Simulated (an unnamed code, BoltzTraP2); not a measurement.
**Strain and the band edges of NaAgBr2 (invented, CuAu-ordered zincblende type)**

Aim: how do the band edges of NaAgBr2 (invented, CuAu-ordered zincblende type) move and split under small strains? The cell was relaxed beforehand at this level; its volume lies 0.8 % under that of the starting entry.

Method: DFT PBEsol, scalar-relativistic, plane waves, PAW, in the unnamed code.

### Step 1. Starting point

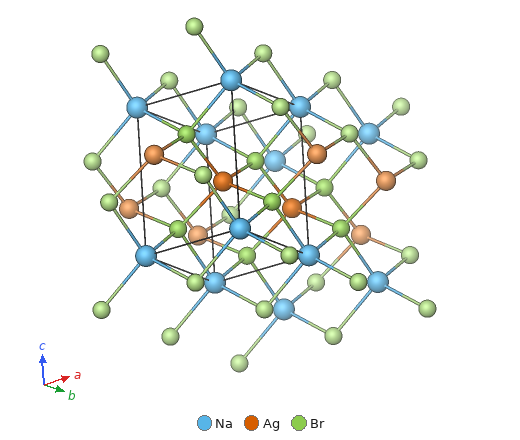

The starting structure, seen from a free direction (sodium blue, silver orange, bromine green). 1×2×1 cells are drawn. Some periodic images of atoms are drawn too.

### Step 2. Tighter thresholds

The runs that follow take small differences, which need a base closer to rest than an ordinary relaxation gives.

input.yaml reads:

```yaml
crystal:
  lattice:
    - [4.5455768765, 0.0, 0.0]
    - [0.0, 4.5455768765, 0.0]
    - [0.0, 0.0, 6.1136315505]
  atoms:
    - { symbol: Na, position: [0.0, 0.0, 0.0] }
    - { symbol: Ag, position: [0.5, 0.5, 0.5] }
    - { symbol: Br, position: [0.0, 0.5, 0.2715235715] }
    - { symbol: Br, position: [0.5, 0.0, 0.7284764285] }
kpoints:
  mp_grid: { grid: [6, 6, 4] }
hamiltonian:
  xc: pbesol
scf:
  occupations: { method: fixed }
output:
  forces: true
  stress: true
  eigenvalues: true
relax:
  adjacent_minimum: "off"
  f_tol: 0.001
  max_steps: 60
  cell: { stress_tol: 0.01 }
```

Started as:

```bash
$ dft run input.yaml --threads 2 --pin off --max-ram 5120MiB --backend cpu --events-out ev --progress --plain --runs-dir out
```

Numbers of over 12 decimals in the logs are rounded to 6 here.

What it wrote:

```text
Engine: dft, x86_64-unknown-linux-gnu
Pseudopotentials: kind: paw
Pseudopotential: Na, paw, valence charge 9, recommended cutoff 420 eV (normal), Na.paw
Pseudopotential: Ag, paw, valence charge 19, recommended cutoff 420 eV (normal), Ag.paw
Pseudopotential: Br, paw, valence charge 7, recommended cutoff 420 eV (normal), Br.paw
Functional definition: PBEsol
  exchange = pbesol_x
[...]
F+E_penalty+E_count = -14474.52078494 eV   max|allowed force component| = 6.737e-4 eV/Å   (the final SCF, on the basis selected at the relaxed cell)
  cell:  # Å, volume = 126.3215 Å³
    - [4.5455768765, 0.0, 0.0]
    - [0.0, 4.5455768765, 0.0]
    - [0.0, 0.0, 6.1136315505]
  atoms:
    - { symbol: Na, position: [0.0, 0.0, 0.0] }
    - { symbol: Ag, position: [0.5, 0.5, 0.500000] }
    - { symbol: Br, position: [0.0, 0.5, 0.271524] }
    - { symbol: Br, position: [0.5, 0.0, 0.7284764285] }
[key lines of the parts left out:]
SCF converged after 7 iterations
Free energy (F): -14474.520785 eV
Fermi energy:    2.565004 eV
P = ⅓ Tr σ = -0.0083 GPa (-0.083 kbar)
```

The job ended after 7.1 s (2 threads of Intel Xeon 6975P-C (Granite Rapids), shared host; peak memory 0.47 GiB).

Little changed from the start: no atom moved by 0.005 Å and no cell edge by 0.1 %.

This step gave:

* free energy: -14474.5208 eV
* pressure: -0.008251 GPa
* energy per atom: -3618.6302 eV
* volume per atom: 31.58 Å³
* VBM k: 0, 0, 0
* CBM k: 0, 0, 0
* gap on the ground-state mesh: 2.129 eV
* direct gap on the ground-state mesh: 2.129 eV

### Step 3. Effective masses

The curvature is taken from levels at small steps around each extremum, in 13 directions and at two step lengths.

input.yaml, the sections that differ from step 2:

```yaml
scf:
  occupations: { method: gaussian, width: 0.01 }
  n_extra_bands: 10
output:
  eigenvalues: true
  eigenstates:
    kpoints:
      - [0.0, 0.0, 0.0]
      - [0.005787608, 0.0, 0.0]
      - [0.0, 0.005787608, 0.0]
      - [0.0, 0.0, 0.007784117]
      - [0.004092457, 0.004092457, 0.0]
      - [0.004092457, -0.004092457, 0.0]
      - [0.004092457, 0.0, 0.005504202]
      - [0.004092457, 0.0, -0.005504202]
      [... 151 more points cut here ...]
checkpoint:
  read: start.run
  write: ck
  compress: false
  write_wavefunctions: false
  write_every: 100000
# crystal, kpoints, hamiltonian: as in step 2
# relax: removed
```

What it wrote:

```text
Warning: checkpoint.read: basis.xc_grid differs: saved 2, current 1 (points along each axis for each point of the dense box; where the key is left out runs that use forces, runs that use the stress, dielectric runs by a finite field, finite-displacement phonons, runs of phonons.displacement_patterns under a GGA or a meta-GGA, phonons by method: dfpt, dielectric runs by the response, runs on support functions, runs on [...]
[...]
--- Band table (eV; the first three rows and the last of 30) ---
  k-point 0: bands = [... 17 lower, 1.0976, 2.5626, 2.5650, 2.5650, 4.6947, 7.1848, 8.4099, 10.7173, ... 6 higher]
  k-point 1: bands = [... 17 lower, 1.1084, 2.3275, 2.5235, 2.5235, 5.3240, 7.2399, 8.5689, 10.3131, ... 6 higher]
  k-point 2: bands = [... 17 lower, 1.1176, 2.1539, 2.4805, 2.4805, 6.2097, 6.9303, 8.9670, 9.6219, ... 6 higher]
  k-point 29: bands = [... 17 lower, 0.9616, 0.9616, 1.5502, 1.6347, 8.6018, 8.6500, 8.6500, 10.1570, ... 6 higher]
[key lines of the parts left out:]
SCF converged after 2 iterations
Free energy (F): -14474.520882 eV
Fermi energy:    3.629859 eV
```

Elapsed: 16 s, on 2 threads; peak memory 0.62 GiB; 31 s of CPU time.

This step gave:

| Item | Value |
| --- | --- |
| free energy | -14474.5209 eV |
| gap | 2.130 eV |
| gap on the ground-state mesh | 2.130 eV |
| direct gap on the ground-state mesh | 2.130 eV |
| least direct gap at the extrema | 2.130 eV |

Principal masses from central differences at 0.008 and 0.03 1/Å; none where several bands meet, where no mass tensor could be fitted or where the gap at the point is too small for a parabola. Band extrema:

| band | point | k1 | k2 | k3 | valleys in the zone | degeneracy | E - E_VBM (eV) | direct gap there (eV) | m1 (m_e) | m2 (m_e) | m3 (m_e) | DOS mass of one valley (m_e) | conductivity mass (m_e) | non-parabolicity (1/eV) |
| --- | --- | --- | --- | --- | --- | --- | --- | --- | --- | --- | --- | --- | --- | --- |
| conduction | Γ | 0 | 0 | 0 | 1 | 1 | 2.13 | 2.13 | 0.302 | 0.302 | 0.329 | 0.31 | 0.31 | - |
| valence | Γ | 0 | 0 | 0 | 1 | 2 | 0 | 2.13 | - | - | - | - | - | - |
| valence | R | 0 | -0.5 | -0.5 | 2 | 1 | -0.1019 | 3.823 | 1.13 | 1.22 | 10 | 2.4 | 1.66 | - |

The refined gap is 2.130 eV, within a few meV of the value on the ground-state mesh.

### Step 4. Strained cell: uniform, +0.5 %

Uniform scaling of the cell gives the volume potentials and the stiffness against it.

The cell differs from the one that the last finished run ended in (a 4.546 → 4.568 Å, b 4.546 → 4.568 Å, c 6.114 → 6.144 Å).

input.yaml reads:

```yaml
crystal:
  lattice:
    - [4.5683047609, 0.0, 0.0]
    - [0.0, 4.5683047609, 0.0]
    - [0.0, 0.0, 6.1441997083]
  atoms:
    - { symbol: Na, position: [0.0, 0.0, 0.0] }
    - { symbol: Ag, position: [0.5, 0.5, 0.5] }
    - { symbol: Br, position: [0.0, 0.5, 0.2715235715] }
    - { symbol: Br, position: [0.5, 0.0, 0.7284764285] }
kpoints:
  mp_grid: { grid: [6, 6, 4] }
hamiltonian:
  xc: pbesol
scf:
  occupations: { method: gaussian, width: 0.01 }
  n_extra_bands: 8
output:
  forces: true
  stress: true
  eigenvalues: true
  eigenstates: { kpoints: [[0.0, 0.0, 0.0], [0.0, 0.0, 0.0]] }
  write_potential: true
  volumetric_format: npy
relax:
  adjacent_minimum: "off"
  f_tol: 0.002
  max_steps: 30
```

What it wrote:

```text
[...]
k-point 29: bands = [... 17 lower, 0.8504, 0.8504, 1.4488, 1.5138, 8.4249, 8.5152, 8.5152, 9.9890, ... 4 higher]
--- Relaxed structure (3 steps of the walk, 3 accepted, 0 SCFs on fresh bases) ---
  F+E_penalty+E_count = -14474.51877219 eV   max|allowed force component| = 6.498e-6 eV/Å
  atoms:
    - { symbol: Na, position: [0, 0.0, 0.0] }
    - { symbol: Ag, position: [0.5, 0.5, 0.500000] }
    - { symbol: Br, position: [0, 0.5, 0.272716] }
    - { symbol: Br, position: [0.5, 0.0, 0.727284] }
[key lines of the parts left out:]
SCF converged after 4 iterations
Free energy (F): -14474.518772 eV
Fermi energy:    3.491636 eV
P = ⅓ Tr σ = -0.3268 GPa (-3.268 kbar)
```

Run time: 9.4 s. Hardware: 2 threads; peak memory 0.48 GiB.

The steps of the relaxation:

| step | energy less that of the first step (eV) | largest force component (eV/Å) |
| --- | --- | --- |
| 1 | 0.0000 | 0.0272 |
| 2 | -0.0002 | 0.0030 |
| 3 | -0.0002 | 0.0000 |

Forces are held to the 8 operations that the run works with; a distortion that breaks them can't arise in this run.

The relaxed structure:

```xyz
4
Lattice="4.5683 0.0000 0.0000 0.0000 4.5683 0.0000 0.0000 0.0000 6.1442" Properties=species:S:1:pos:R:3 pbc="T T T"
Na    0.0000    0.0000    0.0000
Ag    2.2842    2.2842    3.0721
Br    0.0000    2.2842    1.6756
Br    2.2842    0.0000    4.4686
```

From the run's Fermi level; bands 1 to 21 are filled. Levels at the listed points:

| k1 | k2 | k3 | band 19 (eV) | band 20 (eV) | band 21 (eV) | band 22 (eV) | band 23 (eV) | band 24 (eV) |
| --- | --- | --- | --- | --- | --- | --- | --- | --- |
| 0 | 0 | 0 | -1.064 | -1.064 | -1.064 | 1.064 | 3.577 | 4.761 |
| 0 | 0 | 0 | -1.064 | -1.064 | -1.064 | 1.064 | 3.577 | 4.761 |

The pressure is -0.33 GPa.

### Step 5. Strained cell: uniform, -0.5 %

The same strain reversed: the difference of the two runs gives the linear term.

The cell differs from the one that the last finished run ended in (a 4.568 → 4.523 Å, b 4.568 → 4.523 Å, c 6.144 → 6.083 Å).

Changes to input.yaml since step 4:

```diff
@@ -2,5 +2,5 @@
   lattice:
-    - [4.5683047609, 0.0, 0.0]
-    - [0.0, 4.5683047609, 0.0]
-    - [0.0, 0.0, 6.1441997083]
+    - [4.5228489921, 0.0, 0.0]
+    - [0.0, 4.5228489921, 0.0]
+    - [0.0, 0.0, 6.0830633927]
   atoms:
```

What it wrote:

```text
[...]
Crystal: 4 atoms, lattice volume = 124.436 Å³
Basis set: ecut = 420 eV, 2445 PW (Γ), exchange–correlation on 64×64×90 points (8 copies of the dense FFT grid, shifted against one another)
Bands: 29, of which v1, the nominal top of the filled ones, is band 21 counted from 1 (20 counted from 0)
Symmetry: 8 space group operations
[...]
k-point 29: bands = [... 17 lower, 1.0746, 1.0746, 1.6543, 1.7586, 8.7843, 8.7870, 8.7870, 10.3272, ... 4 higher]
--- Relaxed structure (3 steps of the walk, 3 accepted, 0 SCFs on fresh bases) ---
  F+E_penalty+E_count = -14474.51886629 eV   max|allowed force component| = 2.927e-5 eV/Å
  atoms:
    - { symbol: Na, position: [0, 0.0, 0.0] }
    - { symbol: Ag, position: [0.5, 0.5, 0.5] }
    - { symbol: Br, position: [0, 0.5, 0.270396] }
    - { symbol: Br, position: [0.5, 0.0, 0.729604] }
[key lines of the parts left out:]
SCF converged after 4 iterations
Free energy (F): -14474.518866 eV
Fermi energy:    3.771568 eV
P = ⅓ Tr σ = 0.3378 GPa (3.378 kbar)
```

Wall time 10 s (2 threads); peak memory 0.48 GiB; 20 s of CPU time.

The steps of the relaxation:

| step | energy less that of the first step (eV) | largest force component (eV/Å) |
| --- | --- | --- |
| 1 | 0.0000 | 0.0279 |
| 2 | -0.0002 | 0.0042 |
| 3 | -0.0002 | 0.0000 |

The run keeps the 8 symmetry operations that it works with, so distortions that break them were not tested.

Final coordinates:

```xyz
4
Lattice="4.5228 0.0000 0.0000 0.0000 4.5228 0.0000 0.0000 0.0000 6.0831" Properties=species:S:1:pos:R:3 pbc="T T T"
Na    0.0000    0.0000    0.0000
Ag    2.2614    2.2614    3.0415
Br    0.0000    2.2614    1.6448
Br    2.2614    0.0000    4.4382
```

From the run's Fermi level; bands 1 to 21 are filled. Levels at the listed points:

| k1 | k2 | k3 | band 19 (eV) | band 20 (eV) | band 21 (eV) | band 22 (eV) | band 23 (eV) | band 24 (eV) |
| --- | --- | --- | --- | --- | --- | --- | --- | --- |
| 0 | 0 | 0 | -1.071 | -1.065 | -1.065 | 1.065 | 3.532 | 4.797 |
| 0 | 0 | 0 | -1.071 | -1.065 | -1.065 | 1.065 | 3.532 | 4.797 |

The pressure is 0.34 GPa.

First to last step the energy falls by 0.000 eV; the largest move, 0.007 Å, is that of Br3 and 1 other atom alike.

### Step 6. Strained cell: along x, +0.5 %

A stretch along x gives the potentials and stresses for that axis.

The cell differs from the one that the last finished run ended in (a 4.523 → 4.568 Å, b 4.523 → 4.546 Å, c 6.083 → 6.114 Å).

Changes to input.yaml since step 5:

```diff
@@ -2,5 +2,5 @@
   lattice:
-    - [4.5228489921, 0.0, 0.0]
-    - [0.0, 4.5228489921, 0.0]
-    - [0.0, 0.0, 6.0830633927]
+    - [4.5683047609, 0.0, 0.0]
+    - [0.0, 4.5455768765, 0.0]
+    - [0.0, 0.0, 6.1136315505]
   atoms:
```

What it wrote:

```text
[...]
Crystal: 4 atoms, lattice volume = 126.953 Å³
Basis set: ecut = 420 eV, 2477 PW (Γ), exchange–correlation on 64×64×90 points (8 copies of the dense FFT grid, shifted against one another)
Bands: 29, of which v1, the nominal top of the filled ones, is band 21 counted from 1 (20 counted from 0)
Symmetry: 4 space group operations
[...]
--- Relaxed structure (3 steps of the walk, 3 accepted, 0 SCFs on fresh bases) ---
  F+E_penalty+E_count = -14474.52045901 eV   max|allowed force component| = 8.515e-4 eV/Å
  atoms:
    - { symbol: Na, position: [-1.2474221858848118e-19, 0.0, -0.000559716] }
    - { symbol: Ag, position: [0.5, 0.5, 0.499209] }
    - { symbol: Br, position: [2.6101141205157566e-19, 0.5, 0.272695] }
    - { symbol: Br, position: [0.5, 0.0, 0.728656] }
[key lines of the parts left out:]
SCF converged after 6 iterations
Free energy (F): -14474.520459 eV
Fermi energy:    3.583869 eV
P = ⅓ Tr σ = -0.1202 GPa (-1.202 kbar)
```

Wall time 16 s (2 threads); peak memory 0.53 GiB; 32 s of CPU time.

Step by step:

| step | energy less that of the first step (eV) | largest force component (eV/Å) |
| --- | --- | --- |
| 1 | 0.0000 | 0.0255 |
| 2 | -0.0001 | 0.0086 |
| 3 | -0.0002 | 0.0009 |

Forces are held to the 4 operations that the run works with; a distortion that breaks them can't arise in this run.

The relaxed structure:

```cif
data_structure
_symmetry_space_group_name_H-M 'P 1'
_symmetry_Int_Tables_number 1
_cell_length_a 4.5683
_cell_length_b 4.5456
_cell_length_c 6.1136
_cell_angle_alpha 90.000
_cell_angle_beta 90.000
_cell_angle_gamma 90.000
_cell_volume 126.95
loop_
_atom_site_label
_atom_site_type_symbol
_atom_site_fract_x
_atom_site_fract_y
_atom_site_fract_z
_atom_site_occupancy
Na1 Na 0.00000 0.00000 0.99944 1
Ag2 Ag 0.50000 0.50000 0.49921 1
Br3 Br 0.00000 0.50000 0.27269 1
Br4 Br 0.50000 0.00000 0.72866 1
```

From the run's Fermi level; bands 1 to 21 are filled. Levels at the listed points:

| k1 | k2 | k3 | band 19 (eV) | band 20 (eV) | band 21 (eV) | band 22 (eV) | band 23 (eV) | band 24 (eV) |
| --- | --- | --- | --- | --- | --- | --- | --- | --- |
| 0 | 0 | 0 | -1.072 | -1.066 | -1.063 | 1.063 | 3.561 | 4.764 |
| 0 | 0 | 0 | -1.072 | -1.066 | -1.063 | 1.063 | 3.561 | 4.764 |

### Step 7. Strained cell: along x, -0.5 %

The same strain reversed: the difference of the two runs gives the linear term.

The cell differs from the one that the last finished run ended in (a 4.568 → 4.523 Å).

Changes to input.yaml since step 6:

```diff
@@ -2,3 +2,3 @@
   lattice:
-    - [4.5683047609, 0.0, 0.0]
+    - [4.5228489921, 0.0, 0.0]
     - [0.0, 4.5455768765, 0.0]
```

What it wrote:

```text
[...]
Crystal: 4 atoms, lattice volume = 125.690 Å³
Basis set: ecut = 420 eV, 2453 PW (Γ), exchange–correlation on 64×64×90 points (8 copies of the dense FFT grid, shifted against one another)
Bands: 29, of which v1, the nominal top of the filled ones, is band 21 counted from 1 (20 counted from 0)
Symmetry: 4 space group operations
[...]
k-point 47: bands = [... 17 lower, 0.9905, 1.0174, 1.5822, 1.6759, 8.6618, 8.6898, 8.6901, 10.2140, ... 4 higher]
--- Relaxed structure (3 steps of the walk, 3 accepted, 0 SCFs on fresh bases) ---
  F+E_penalty+E_count = -14474.52051172 eV   max|allowed force component| = 5.439e-4 eV/Å
  atoms:
    - { symbol: Na, position: [0.0, 0.0, 0.000600772] }
    - { symbol: Ag, position: [0.5, 0.5, 0.500836] }
    - { symbol: Br, position: [0.0, 0.5, 0.270402] }
    - { symbol: Br, position: [0.5, 0.0, 0.728161] }
[key lines of the parts left out:]
SCF converged after 6 iterations
Free energy (F): -14474.520512 eV
Fermi energy:    3.680567 eV
P = ⅓ Tr σ = 0.1084 GPa (1.084 kbar)
```

Elapsed: 16 s, on 2 threads; peak memory 0.53 GiB.

The steps of the relaxation:

| step | energy less that of the first step (eV) | largest force component (eV/Å) |
| --- | --- | --- |
| 1 | 0.0000 | 0.0258 |
| 2 | -0.0001 | 0.0089 |
| 3 | -0.0002 | 0.0005 |

Forces are held to the 4 operations that the run works with; a distortion that breaks them can't arise in this run.

The relaxed structure:

```
Na Ag Br
1.0
     4.52285    0.00000    0.00000
     0.00000    4.54558    0.00000
     0.00000    0.00000    6.11363
Na Ag Br
1 1 2
Cartesian
  0.0000 0.0000 0.0037
  2.2614 2.2728 3.0619
  0.0000 2.2728 1.6531
  2.2614 0.0000 4.4517
```

From the run's Fermi level; bands 1 to 21 are filled. Levels at the listed points:

| k1 | k2 | k3 | band 19 (eV) | band 20 (eV) | band 21 (eV) | band 22 (eV) | band 23 (eV) | band 24 (eV) |
| --- | --- | --- | --- | --- | --- | --- | --- | --- |
| 0 | 0 | 0 | -1.072 | -1.07 | -1.062 | 1.062 | 3.543 | 4.792 |
| 0 | 0 | 0 | -1.072 | -1.07 | -1.062 | 1.062 | 3.543 | 4.792 |

[end of part 1 of 2]

[Launcher and loader lines and one remark on files are left out of these logs.]

[Logs are printed without paths, hosts, clocks, repeated set-up lines and the standing remarks that a program may print on its own settings, such as how far it seeks lower states.]

[Hosts, paths, dates, database ids (printed as entryN), source tags and the programs' standing remarks are cut or masked in the printed files.]
